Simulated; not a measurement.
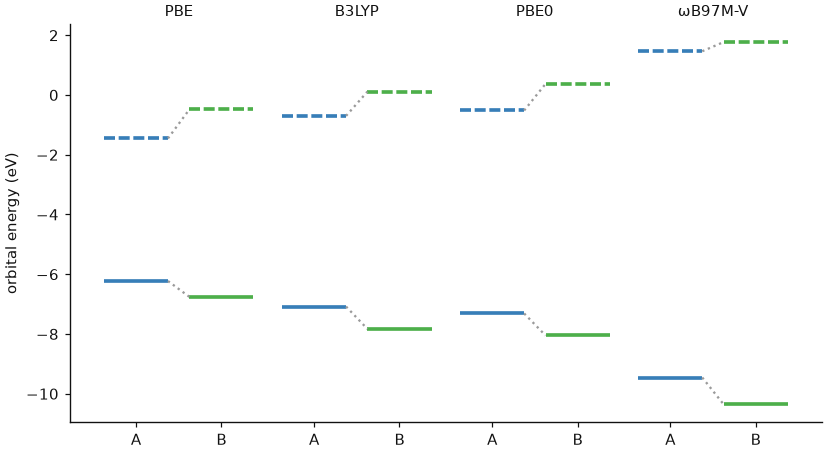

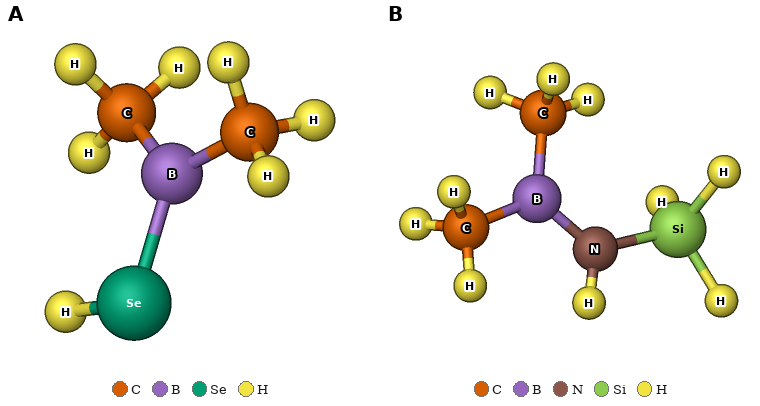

One change: A, C₂H₇BSe (SMILES CB(C)[SeH]), becomes B, C₂H₁₀BNSi (SMILES CB(C)N[SiH3]). SeH on B is replaced by SiNH₄ (bound through N). HOMO (solid) and LUMO (dashed) computed in def2-TZVPP at PBE0-D4/def2-TZVP geometries, both minima by their frequencies, gas phase. Empty levels above zero depend strongly on the basis.

What does the change do to HOMO and LUMO?

Answer. PBE: the HOMO falls by 0.53 eV, the LUMO rises by 0.97 eV, and the separation goes from 4.77 to 6.27 eV. B3LYP: the HOMO falls by 0.75 eV, the LUMO rises by 0.81 eV, and the separation goes from 6.38 to 7.94 eV. PBE0: the HOMO falls by 0.74 eV, the LUMO rises by 0.89 eV, and the separation goes from 6.79 to 8.42 eV. ωB97M-V: the HOMO falls by 0.90 eV, the LUMO rises by 0.31 eV, and the separation goes from 10.92 to 12.13 eV.

Do the functionals agree on the effect?

Answer. They agree on the direction for both levels; the HOMO shift lies between −0.90 and −0.53 eV and the LUMO shift between 0.31 and 0.97 eV, while the separations themselves differ by up to 6.1 eV between functionals.

Note: one conformer of each flexible molecule.
